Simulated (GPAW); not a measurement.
# carbon nanotube (4, 4); one C replaced by Si: current against bias, fitted and tested on a withheld row

System: carbon nanotube (4, 4); one C replaced by Si, 191 C and 1 Si in the cell. Cell as run: a = 13.424, b = 13.424, c = 29.514 Å, angles 90.0, 90.0, 90.0°, 192 atoms. From the study “The basis that the transmission of a carbon nanotube (4, 4); one C replaced by Si needs”.

Method: GPAW LCAO, PAW setups; Landauer transmission from Green's functions with principal layers (ASE), zero bias; GPAW LCAO, PAW setups; Landauer transmission from Green's functions with principal layers (ASE), zero bias (GPAW 26.7.0). Settings shared by all rows: szp(dzp) basis, PBE, grid spacing 0.2 Å, smearing width 0.1 eV, energies (-2, 2, 0.05) eV, broadening 0.0001 eV, 1×1×3 SCF mesh, 15 k-points along the leads, period 7.37854 Å, temperature 200 K, repeats 2. The geometry was built from estimated bond lengths and not relaxed, so the numbers describe this model structure. The currents use the zero-bias T(E) throughout, which holds only while the bias is small against the distance to the nearest feature.

Current through one cell, from the zero-bias transmission. not self-consistent under bias; the bias window is split evenly.

Computed values, one withheld:

```csv
bias (V),current (μA)
0.1,15.2
0.2,30.3
0.5,?
1,151.3
1.5,226.6
2,305.9
```

Q: Choose a law, fit it, and give the withheld current (bias = 0.5 V).

**Law.** With a transmission fixed at zero bias and a window split evenly, the current is odd in the bias: the first term is the conductance and the next ones follow the change of the transmission across the window. In symbols, I = c1 V + c3 V³ + c5 V⁵, with current in μA.

**Fit.** Least squares on 5 rows gives c1 = 152.228, c3 = -1.3882 and c5 = 0.39197.

```csv
bias (V),computed,fit,computed − fit
0.1,15.2,15.22,-0.02
0.2,30.3,30.43,-0.13
1,151.3,151.23,0.07
1.5,226.6,226.63,-0.03
2,305.9,305.89,0.01
```

In this fit the linear term is a conductance of 1.96 G₀ (G₀ = 77.48 μS).

**Prediction.** At bias = 0.5 V the law predicts 75.95 μA. The computed value is 75.7 μA, 0.25 below the prediction (0.3 % of it). The row lies between fitted rows, so this is an interpolation. The miss is 3.6 times the rms residual of the fit, 0.07.

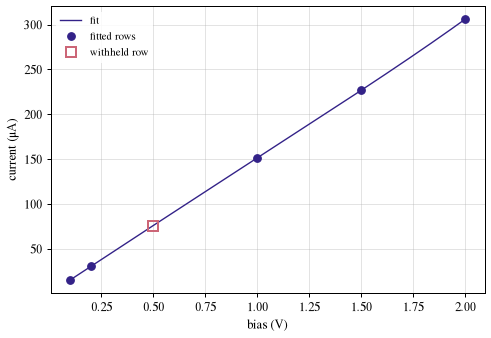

The rows, the fitted law and the withheld row.

Run time: 44 min on 1 thread of Intel Xeon Platinum 8259CL at 2.50GHz (Skylake/Cascade Lake), shared host (GPAW, transmission, PBE, LCAO, SiC191, 192 atoms, k-mesh 1×1×3, basis szp(dzp), transverse mesh 1×1).

[Logs are printed without paths, hosts, clocks, repeated set-up lines and the standing remarks that a program may print on its own settings, such as how far it seeks lower states.]

[Hosts, paths, dates, database ids (printed as entryN), source tags and the programs' standing remarks are cut or masked in the printed files.]
